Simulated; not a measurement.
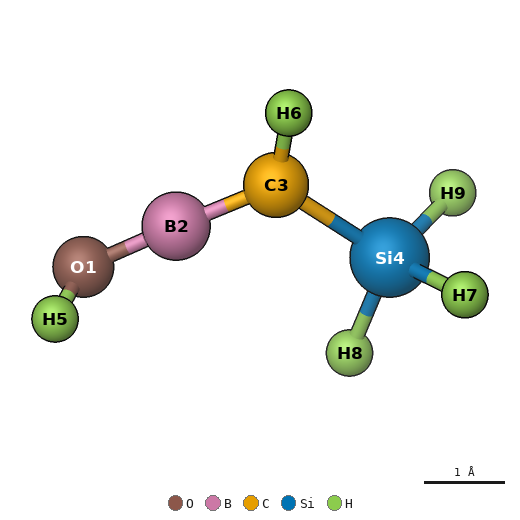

The view is orthographic, and the bar gives the scale. Computed geometry: PBE0-D4/def2-TZVP optimisation. No frequency run is at hand to confirm it as a minimum.

Give an XYZ file in the frame of the picture: x to the right, y up, z towards the viewer, origin at the mean of the atomic positions.

```xyz
9
CH5BOSi
O   -2.50  -0.27  -0.16
B   -1.33   0.24   0.15
C   -0.07   0.76   0.40
Si   1.36  -0.15  -0.30
H   -2.86  -0.93   0.45
H    0.09   1.67   0.97
H    2.31  -0.62   0.75
H    0.85  -1.36  -1.02
H    2.15   0.66  -1.26
```

Time and hardware: the PBE0-D4/def2-TZVP run behind this (9 atoms in its input) took 28 s of wall time on 2 threads of Arm Neoverse V2. The host was shared with other jobs. The program was a development build.
